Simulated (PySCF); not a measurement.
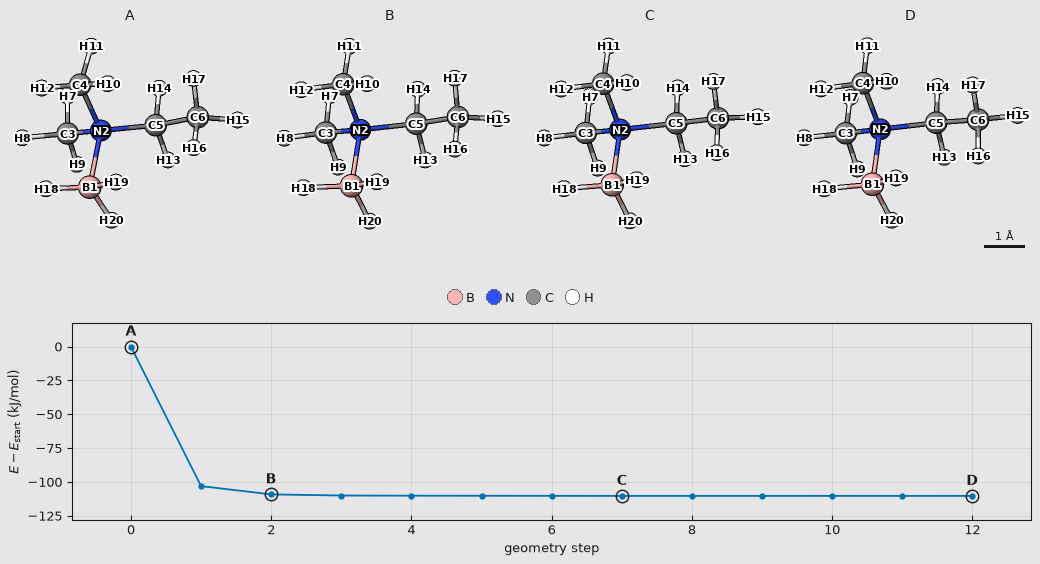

Frames of a relaxation of C4H14BN, marked on the history of the run. A ball-and-stick model, seen at a tilt.

The start comes from GFN2-xTB. Its atoms were then displaced at random by about 0.03 Å.

Level of theory: PBE0-D3(BJ)/def2-SVP geometry optimisation, gas phase (PySCF). 

Describe the path.

Answer. The largest move after the best rigid fit is that of H16, 0.27 Å. Largest moves by element: H 0.27 Å, B 0.14 Å, C 0.08 Å, N 0.04 Å. Near-neighbour distances that change, for instance: C4–H12 1.002 → 1.097 Å, B1–H18 1.134 → 1.226 Å, C3–H8 1.185 → 1.096 Å, B1–H20 1.149 → 1.227 Å. Bond angles that change, for instance: H18–B1–H20 123.9° → 113.0°, H10–C4–H11 102.2° → 110.1°, H19–B1–H20 105.3° → 113.1°. Over 12 geometry steps the energy falls by 110.2 kJ/mol. From step 0 to 2: B1 moves most (0.09 Å), energy −109.1 kJ/mol. From step 2 to 7: H atoms move most (0.12 Å), energy −1.12 kJ/mol. From step 7 to 12: H16 moves most (0.11 Å), energy +0.01 kJ/mol.

```csv
step,"E − E(0), kJ/mol"
0,0.00
1,-103.01
2,-109.14
3,-109.96
4,-110.09
5,-110.15
6,-110.20
7,-110.26
8,-110.28
9,-110.26
10,-110.24
11,-110.25
12,-110.25
```

Cost: the PBE0-D3(BJ)/def2-SVP geometry optimisation behind this (20 atoms in its input) took 4.6 min (wall time) on one thread of AMD EPYC, with a peak memory of 0.63 GiB. The host was shared with other jobs.
